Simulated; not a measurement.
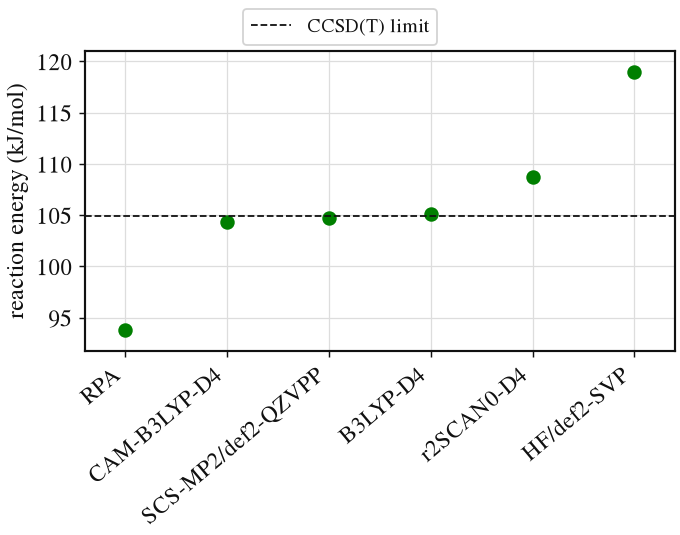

Electronic reaction energy of CH₄SZn (C[S][ZnH]) → CH₄SZn (S[CH2][ZnH]) (SMILES in brackets) at several levels (functionals in def2-TZVPP unless a basis is named), isolated molecules at PBE0-D4 triple-zeta geometries, minima by their frequencies, no zero-point or thermal terms. The line is frozen-core CCSD(T) at the basis limit (MP2 extrapolated from triple and quadruple zeta, plus CCSD(T) less MP2 in a smaller set). Choice of cores on heavy atoms: Zn/Cu 3s3p. RPA holds a correlation term that converges slowly with the basis, so part of the distance to the limit is basis error. The distance of SCS-MP2/def2-QZVPP and HF/def2-SVP to the limit includes basis error. The limit lies 4.5 kJ/mol from CCSD(T)/def2-TZVPP, so the line itself is uncertain by a part of that.

What do zero-point energy and temperature add?

Answer. Zero-point change −8.0 kJ/mol; at 298.15 K and 1 bar the CCSD(T) limit plus thermal terms gives an enthalpy of reaction of 96.7 and a free energy of 97.5 kJ/mol (harmonic PBE0-D4 modes, ideal gas).

Give the values.

Answer.
```
             level  kJ/mol  less CCSD(T) limit
               RPA    93.7               −11.1
      CAM-B3LYP-D4   104.4                −0.5
SCS-MP2/def2-QZVPP   104.7                −0.1
          B3LYP-D4   105.1                 0.3
        r2SCAN0-D4   108.7                 3.8
       HF/def2-SVP   119.0                14.1
     CCSD(T) limit   104.9                 0.0
```

Known limits of this run: no scalar relativity up to krypton.
